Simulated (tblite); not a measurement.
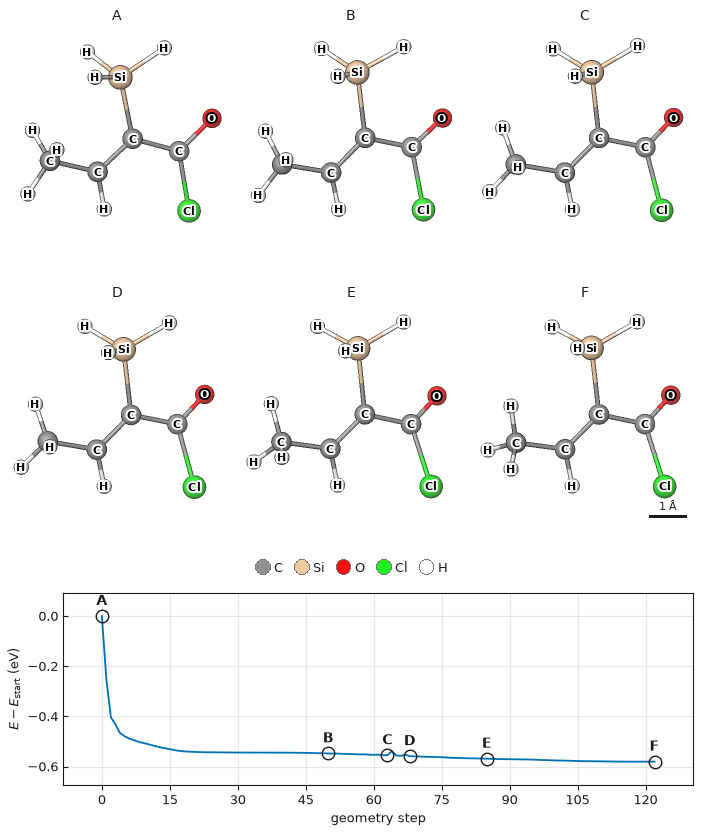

Frames of a relaxation of C₄H₇ClOSi, marked on the history of the run. Style: ball-and-stick. Shown at a tilt.

Computed with GFN2-xTB geometry optimisation, gas phase (tblite 0.8.0). 

### Describe the path.

After 122 geometry steps the energy has fallen by 0.581 eV. An H atom moves most after the best rigid fit: 1.25 Å. Largest moves by element: H 1.25 Å, Cl 0.75 Å, O 0.45 Å, Si 0.21 Å, C 0.14 Å. Near-neighbour distances that change, for instance: C–O 1.279 → 1.191 Å, C–Si 1.831 → 1.905 Å, C–H 1.132 → 1.090 Å, H–Si 1.492 → 1.467 Å. Among the angles between lasting bonds that change: Si–C–C 122.0° → 113.0°, C–C–O 119.3° → 127.3°, C–C–Si 117.5° → 125.3°. Groups turn about C–C by about 60°, C–C by about 25°. From step 0 to 50: an H atom moves most (0.31 Å), energy −0.548 eV. From step 50 to 63: the Cl atom moves most (0.25 Å), energy −0.007 eV. From step 63 to 68: the Cl atom moves most (0.07 Å), energy −0.004 eV. From step 68 to 85: an H atom moves most (0.30 Å), energy −0.010 eV. From step 85 to 122: an H atom moves most (0.39 Å), energy −0.012 eV.

Run time: the GFN2-xTB geometry optimisation behind this (14 atoms in its input) took 0.7 s on one thread of Arm Neoverse V2, with a peak memory of 0.18 GiB. The host was shared, so the time is rough.
